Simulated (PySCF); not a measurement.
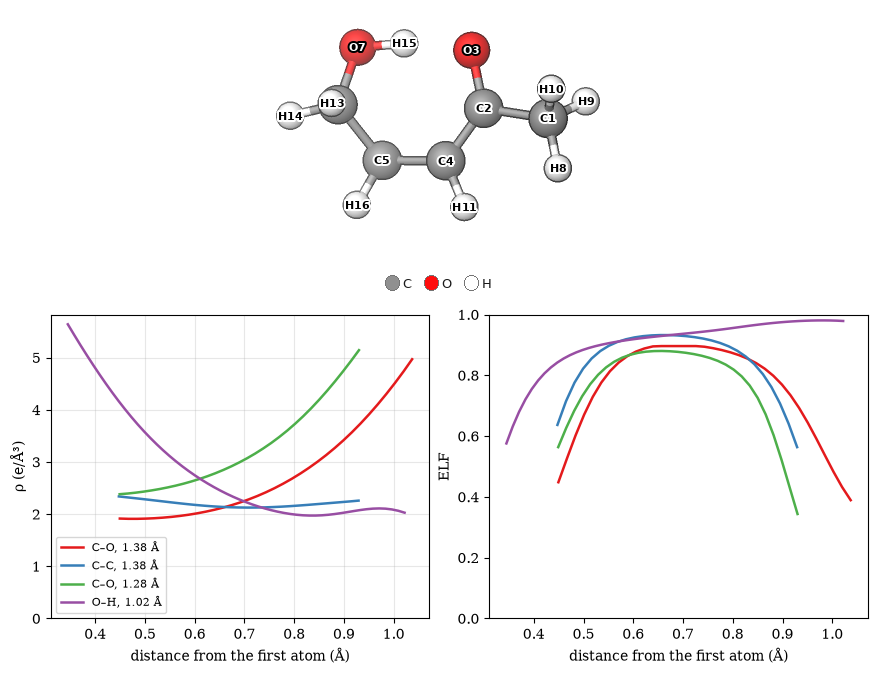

The picture shows: C5H9O2 (SMILES C/C([O-])=C/CCO) (charge −1). Total electron density and electron localisation function along straight lines between neighbouring atoms. The curves leave out the atomic cores. The structure is drawn too.

Geometry: PBE0-D3(BJ)/def2-SVP.

Method: PySCF, DFT single point, gas phase, functional wB97X.

```xyz
16

C    -2.4243   -0.3338   -0.1089
C    -0.9043   -0.3484    0.0053
O    -0.3905   -1.5239    0.0141
C    -0.2544    0.8624    0.0893
C     1.2394    1.0481    0.1406
C     2.0269    0.0570    1.0059
O     2.0824   -1.2228    0.4856
H    -2.8640    0.6763   -0.0981
H    -2.7218   -0.8461   -1.0410
H    -2.8583   -0.9257    0.7163
H    -0.8651    1.7713    0.0525
H     1.7029    0.9948   -0.8713
H     1.5900    0.0883    2.0353
H     3.0682    0.4350    1.1080
H     1.1118   -1.4537    0.2648
H     1.4602    2.0691    0.5106
```

> Compare the contacts.

C–O (1.38 Å): ρ at the midpoint is about 2.2 e/Å³, with its minimum of 1.9 e/Å³ about 0.5 Å from C; the ELF peaks at about 0.90 between the atoms, as expected for a shared but strongly polarised pair.
C–C (1.38 Å): ρ is about 2.1 e/Å³ halfway; the ELF peaks at about 0.95 between the atoms; a covalent bond.
C–O (1.28 Å): ρ at the midpoint is about 2.8 e/Å³; the ELF peaks at about 0.90 between the atoms; a polar covalent bond.
O–H (1.02 Å): ρ at the midpoint is about 3.5 e/Å³; the ELF climbs to about 1 towards the hydrogen, as it does in any bond to H: an ordinary covalent bond to hydrogen.

Run time: the PySCF run behind this (16 atoms in its input) took 26 s on one thread of Arm Neoverse N1, with a peak memory of 0.64 GiB. The host was shared with other jobs, which can slow a run.
